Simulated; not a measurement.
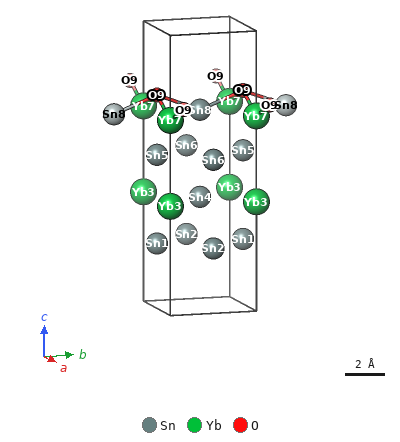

**Figure 1.** The structure as given in the input (ball-and-stick view of the cell of the calculation, with the vacuum cut short, seen slightly off an axis; neighbours outside the cell are drawn fainter; atoms are numbered from 1 in the order of the input).

**Yb$_{2}$Sn$_{6}$O: single-point calculation (part 1 of 2)**

System: Yb$_{2}$Sn$_{6}$O (slab, 9 atoms in the cell).
Method: DFT PBE, scalar-relativistic, plane waves, PAW, no spin polarisation.

It belongs to a series of runs on one base structure; here: O lifted by +0.70 A from its best place. Figures and captions count atoms from 1; the log counts them from 0 in places.

Input
```yaml
crystal:
  lattice:
    - [4.7241293701, 0.0, 0.0]
    - [0.0, 4.7241293701, 0.0]
    - [0.0, 0.0, 26.0861940552]
  atoms:
    - { symbol: Sn, position: [0.5, 0.0, 0.325842857] }
    - { symbol: Sn, position: [0.0, 0.5, 0.325842857] }
    - { symbol: Yb, position: [0.0, 0.0, 0.4163913165] }
    - { symbol: Sn, position: [0.5, 0.5, 0.4163913165] }
    - { symbol: Sn, position: [0.5, 0.0, 0.5066726364] }
    - { symbol: Sn, position: [0.0, 0.5, 0.5066726364] }
    - { symbol: Yb, position: [0.0, 0.0, 0.5915464755] }
    - { symbol: Sn, position: [0.5, 0.5, 0.5939176952] }
    - { symbol: O, position: [0.5, 1.0, 0.6286212155] }
basis:
  ecutwfc: 420
kpoints:
  mp_grid: { grid: [6, 6, 1] }
hamiltonian:
  xc: pbe
scf:
  occupations: { method: gaussian, width: 0.1 }
output:
  forces: true
  eigenvalues: true
  write_density: true
  write_potential: true
  elf: true
  volumetric_format: npy
efield:
  axis: 3
  dipole_correction: true
  ramp_width: 0.04
```

Hardware: 4 threads of Arm Neoverse V2, 24 GiB of memory available, shared host.

Launch command:
```bash
dft run input.yaml --threads 4 --pin off --max-ram 10240MiB --backend cpu --events-out ev --progress --plain --runs-dir out
```

The program's output
```
Engine: dft, aarch64-unknown-linux-gnu
Pseudopotentials: kind: paw
Pseudopotential: Sn, paw, valence charge 14, recommended cutoff 420 eV (normal), Sn.paw
Pseudopotential: Yb, paw, valence charge 24, recommended cutoff 420 eV (normal), Yb.paw
Pseudopotential: O, paw, valence charge 6, recommended cutoff 420 eV (normal), O.paw
Functional definition: PBE
  parameter kappa = 0.804
  parameter beta = 0.06672455060314922
  exchange = pbe_x(kappa = kappa, mu = beta*pi^2/3)
  correlation = pbe_c(beta = beta)
Crystal: 9 atoms, lattice volume = 582.176 Å³
Basis set: ecut = 420 eV, 11319 PW (Γ), exchange–correlation on 64×64×360 points (8 copies of the dense FFT grid, shifted against one another)
Bands: 83, of which v1, the nominal top of the filled ones, is band 69 counted from 1 (68 counted from 0)
Symmetry: 4 space group operations
Space group: Pmm2 (ITA 25), of the structure as read, at distance tolerance 8.3e-5 Å
k-points: 16 of 36
Non-local potential: Sn, projectors of the file, l = 0: 2, l = 1: 2, l = 2: 2, l = 3: 2
Non-local potential: Yb, projectors of the file, l = 0: 3, l = 1: 2, l = 2: 2, l = 3: 3
Non-local potential: O, projectors of the file, l = 0: 2, l = 1: 2, l = 2: 1
PAW form: soft (Blöchl's): semilocal exchange-correlation on the pseudo side does not see the compensation charge
PAW one-centre angular grid: Sn, 590 points (default); XC on 64 Gauss nodes
PAW one-centre angular grid: Yb, 590 points (default); XC on 64 Gauss nodes
PAW one-centre angular grid: O, 110 points (default); XC on 64 Gauss nodes
Initial density: superposition of atomic densities (neutral atoms: chi_scale 0, normalization atom), corrected by the library's trained network
Initial wavefunctions: pseudopotential atomic-orbital guess
Functional: x = pbe(κ = 0.804, μ = 0.2195149727645171), c = pbe(β = 0.06672455060314922)
SCF iter   1: F=—  HF=-64304.066307 eV  |F-HF|=—  |Δ(HF+E_count)|=         —  Δρ=2.48e-3  dr2=4.88e-2  ethr=1.77e-3  p=-0.043 e·Å  D=-1.34e-2 V/Å  ΔV_dip=0.35 eV  dr2_dipole=1.41e-3  V_vac-E_F(+/−)=4.75/4.40 eV  ⟨swp⟩=7.3  Hψ=5491  notcnv=0  defer=7
efield: sawtooth ramp at fractional position 0.9572 (placed from the atoms, in the widest stretch of the axis that holds none; the zero of the levels goes with the place), width 0.0400; the density the first Hamiltonian is built on has a dipole p = -0.043 e·Å; the dipole correction subtracts the counter field D = -1.34e-2 V/Å, which shifts the + side's vacuum level by +0.35 eV against the − side's; the planar-averaged density in the ramp window peaks in size at 2.9e-6 e/Å³
preconditioner: auto → LDOS  [metal: Δε(μ)=0.031 eV  Ē_g=15.555 eV  σ=0.100 eV  W_gap=0.17  n_scr=104 (ndim 8)  ℏωp=17.8 eV  f_vac=0.583  D(μ)=5.95/eV (n_scr^D=22)  β→1.0]
SCF iter   2: F=—  HF=-64304.067181 eV  |F-HF|=—  |Δ(HF+E_count)|=   8.74e-4  Δρ=6.20e-3  dr2=2.25e-1  ethr=3.53e-5  p=-0.037 e·Å  D=-1.14e-2 V/Å  ΔV_dip=0.30 eV  dr2_dipole=2.11e-4  V_vac-E_F(+/−)=4.60/4.30 eV  ⟨swp⟩=2.0  Hψ=2716  notcnv=0  defer=76
SCF iter   3: F=—  HF=-64304.062321 eV  |F-HF|=—  |Δ(HF+E_count)|=   4.86e-3  Δρ=3.91e-3  dr2=9.01e-2  ethr=3.53e-5  p=-0.037 e·Å  D=-1.15e-2 V/Å  ΔV_dip=0.30 eV  dr2_dipole=1.77e-3  V_vac-E_F(+/−)=4.61/4.31 eV  ⟨swp⟩=2.1  Hψ=2419  notcnv=0  defer=76
SCF iter   4: F=—  HF=-64304.055125 eV  |F-HF|=—  |Δ(HF+E_count)|=   7.20e-3  Δρ=1.65e-3  dr2=1.98e-2  ethr=3.53e-5  p=-0.037 e·Å  D=-1.14e-2 V/Å  ΔV_dip=0.30 eV  dr2_dipole=1.36e-3  V_vac-E_F(+/−)=4.60/4.30 eV  ⟨swp⟩=2.0  Hψ=1668  notcnv=0  defer=26
SCF iter   5: F=—  HF=-64304.054594 eV  |F-HF|=—  |Δ(HF+E_count)|=   5.31e-4  Δρ=1.14e-3  dr2=9.29e-3  ethr=1.44e-5  p=-0.036 e·Å  D=-1.11e-2 V/Å  ΔV_dip=0.29 eV  dr2_dipole=4.04e-4  V_vac-E_F(+/−)=4.59/4.30 eV  ⟨swp⟩=1.0  Hψ=1232  notcnv=0  defer=22
SCF iter   6: F=—  HF=-64304.054283 eV  |F-HF|=—  |Δ(HF+E_count)|=   3.10e-4  Δρ=6.86e-4  dr2=3.43e-3  ethr=6.74e-6  p=-0.035 e·Å  D=-1.10e-2 V/Å  ΔV_dip=0.29 eV  dr2_dipole=1.43e-4  V_vac-E_F(+/−)=4.59/4.30 eV  ⟨swp⟩=1.0  Hψ=1210  notcnv=0  defer=22
SCF iter   7: F=—  HF=-64304.054110 eV  |F-HF|=—  |Δ(HF+E_count)|=   1.74e-4  Δρ=1.37e-4  dr2=2.58e-4  ethr=2.49e-6  p=-0.035 e·Å  D=-1.09e-2 V/Å  ΔV_dip=0.28 eV  dr2_dipole=4.09e-5  V_vac-E_F(+/−)=4.59/4.30 eV  ⟨swp⟩=1.8  Hψ=1301  notcnv=0  defer=22
SCF iter   8: F=—  HF=-64304.054106 eV  |F-HF|=—  |Δ(HF+E_count)|=   3.85e-6  Δρ=4.67e-5  dr2=2.15e-5  ethr=1.87e-7  p=-0.035 e·Å  D=-1.08e-2 V/Å  ΔV_dip=0.28 eV  dr2_dipole=8.81e-7  V_vac-E_F(+/−)=4.59/4.30 eV  ⟨swp⟩=2.0  Hψ=2149  notcnv=0  defer=22
SCF iter   9: F=—  HF=-64304.054147 eV  |F-HF|=—  |Δ(HF+E_count)|=   4.12e-5  Δρ=6.74e-5  dr2=2.96e-5  ethr=1.56e-8  p=-0.035 e·Å  D=-1.08e-2 V/Å  ΔV_dip=0.28 eV  dr2_dipole=3.20e-7  V_vac-E_F(+/−)=4.59/4.30 eV  ⟨swp⟩=2.0  Hψ=1608  notcnv=0  defer=22
SCF iter  10: F=—  HF=-64304.054147 eV  |F-HF|=—  |Δ(HF+E_count)|=   2.69e-7  Δρ=2.31e-5  dr2=3.90e-6  ethr=1.56e-8  p=-0.035 e·Å  D=-1.08e-2 V/Å  ΔV_dip=0.28 eV  dr2_dipole=6.01e-9  V_vac-E_F(+/−)=4.58/4.30 eV  ⟨swp⟩=1.0  Hψ=1210  notcnv=0  defer=22
SCF iter  11: F=—  HF=-64304.054149 eV  |F-HF|=—  |Δ(HF+E_count)|=   1.28e-6  Δρ=3.22e-5  dr2=7.69e-6  ethr=2.83e-9  p=-0.035 e·Å  D=-1.08e-2 V/Å  ΔV_dip=0.28 eV  dr2_dipole=2.19e-8  V_vac-E_F(+/−)=4.58/4.30 eV  ⟨swp⟩=1.6  Hψ=1323  notcnv=0  defer=22  recentre
SCF iter  12: F=—  HF=-64304.054148 eV  |F-HF|=—  |Δ(HF+E_count)|=   4.51e-7  Δρ=6.63e-6  dr2=3.35e-7  ethr=2.83e-9  p=-0.035 e·Å  D=-1.08e-2 V/Å  ΔV_dip=0.28 eV  dr2_dipole=1.23e-9  V_vac-E_F(+/−)=4.59/4.30 eV  ⟨swp⟩=1.4  Hψ=1236  notcnv=0  defer=22
SCF iter  13: F=-64304.054148 eV  HF=-64304.054148 eV  |F-HF|=2.25e-8  |Δ(HF+E_count)|=   2.40e-7  Δρ=3.66e-6  dr2=6.36e-8  ethr=7.25e-11  p=-0.035 e·Å  D=-1.08e-2 V/Å  ΔV_dip=0.28 eV  dr2_dipole=1.05e-11  V_vac-E_F(+/−)=4.59/4.30 eV  ⟨swp⟩=18.6  Hψ=12816  notcnv=0
SCF 1 converged in 13 iterations: F = -64304.054148 eV  dr2 = 6.36e-8
  greatest PAW one-centre occupation: 0.996 electrons in one spin orbital (limit 2), on the Yb atom at site 2 (counted from 0), in its partial waves of l = 0
```

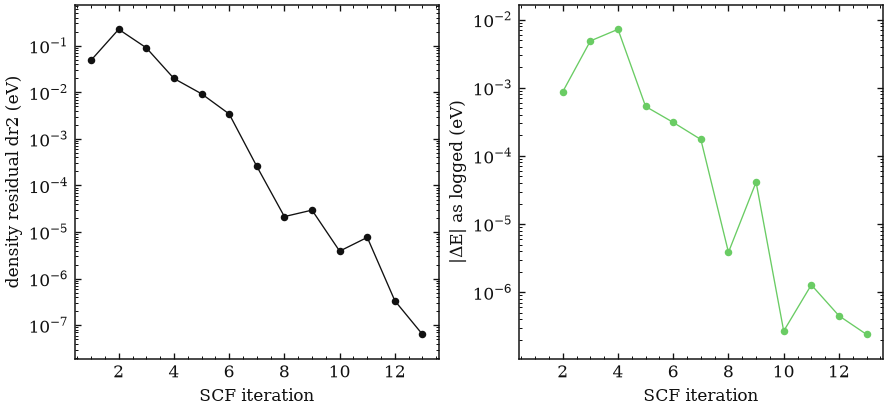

**Figure 2.** Convergence of the self-consistent field: density residual dr2 and size of the energy change against the SCF iteration. The residual comes down, with one marked jump up, by a factor of about 5, at step 2.

```
WARN: The output density's exchange-correlation potential varies sharply where the density is thin. Do not read a vacuum level from v_tot or v_xc, or from such a field of the output density. On a cell that repeats whose density bears no net charge and no dipole along the vacuum's axis use v_es (v_loc + v_h of the components); under efield.dipole_correction with no amplitude use v_es + v_field, which holds any external_charges[].barrier, or the levels of the report's work_function block, which leave it out; under a non-zero efield.amplitude the vacuum is tilted and has no level; on a cell that repeats and bears such a dipole with no correction it is tilted too, and efield.dipole_correction with no amplitude gives each side of its ramp a level where efield: is served; in a cell that repeats whose density bears a net charge (total_charge, or a fill off its count) it is curved and has none; of a slab under crystal.periodic whose density bears no net charge use v_es, which has a level on each side, short of where the two are joined; of another it falls or rises all the way out and has none; of a slab beside external_charges read slab_vacuum_level instead, which it has where they leave it neutral. The grid or the basis barely resolves most such structure, and the values can differ between equally converged runs; as a rule a tighter scf.convergence.dr2_threshold does not remove it. Where the density itself ripples (under the LDA too) a higher basis.ecutwfc lessens it. The files hold the spikes' plane waves up to the density's cutoff. Files: v_tot_of_output_density and the like, and their columns of v_z.tsv (output.write_potential); v_xc_of_output_density and the like, and their columns of v_comp_z.tsv (output.write_potential_components). Measured: with its Gaussian average of σ = 0.25 Å subtracted twice, the exchange-correlation potential is over 0.1 eV at 33 of the grid points where the equally averaged density (valence and model cores) is under 1e-3 e/Å³, and 0.173 eV at the most among them, at an averaged density of 1.5e-7 e/Å³. The input density's (outcome.potential() and, of a run that writes arrays, v_tot and v_xc) is over 0.1 eV, so measured, at 39 points of its own thin density, 0.145 eV at the most. See output.write_potential in the manual, Limitations
SCF converged after 13 iterations
Free energy (F): -64304.054148 eV
Harris-Foulkes:  -64304.054148 eV  (|F-HF|=2.25e-8)
Internal energy: -64304.023173 eV  (E = F + TS)
E sigma→0 (E₀):  -64304.038661 eV
Entropy (-TS):   -0.030975 eV (-3.442 meV/atom)
Fermi energy:    1.728225 eV
Dipole field:    D = -0.010803 V/Å  (p = -0.034755 e·Å, saw-weighted, corrected)
Work function:   Φ+ = 4.5852 eV   Φ− = 4.3034 eV
Levels:          The Fermi level and band energies are counted from a zero that moves with the ramp; work functions are not
--- Per-component energies (eV) ---
  E_band       = -1707.470006
  E_kinetic    = 2000.622981
  E_local      = -155563.463634  (includes V_loc(G=0)·N_el)
  E_nonlocal   = 943.437616
  E_hartree    = 76953.073187
  E_xc         = -2697.783728
  E_vxc        = -1079.114927  (∫ρ·V_xc dr)
  E_paw        = -39672.174465  (= ΣΔE_a)
  E_vpaw       = -1914.944204  (= ΣTr[D̂ρ^β])
  E_aug_tail   = 0.002312  (compensation charges beyond the density's cutoff)
  E_efield     = 0.000188  (sawtooth field / dipole correction)
  E_vefield    = -0.123905  (∫n·V_field dr)
  E_ewald      = 53732.262369
  E_smearing   = -0.030975  (= −TS)
  E_closure    = -0.000000  (closes the sum)
  Σ components = -64304.054148   (vs F -64304.054148, Δ=0.00e0)
--- Forces (eV/Å), atoms counted from 1 ---
  atom   1  Sn     0.00000000     0.00000000    -0.14582331
  atom   2  Sn     0.00000000     0.00000000    -0.04398177
  atom   3  Yb     0.00000000     0.00000000     0.44901592
  atom   4  Sn     0.00000000     0.00000000    -0.44898034
  atom   5  Sn     0.00000000     0.00000000    -0.67633820
  atom   6  Sn     0.00000000     0.00000000     0.03745479
  atom   7  Yb     0.00000000     0.00000000     1.22568133
  atom   8  Sn     0.00000000     0.00000000     0.87023169
  atom   9  O      0.00000000     0.00000000    -1.26724303
  max |Σ_I F_I| component: 1.71e-5 eV/Å
--- Band table (eV; the first three rows and the last of 16) ---
```

Time and hardware: the PBE single point behind this (9 atoms in its input) took 25 s (wall time) on 4 threads of Arm Neoverse V2. The machine was shared, and the program was a development build.
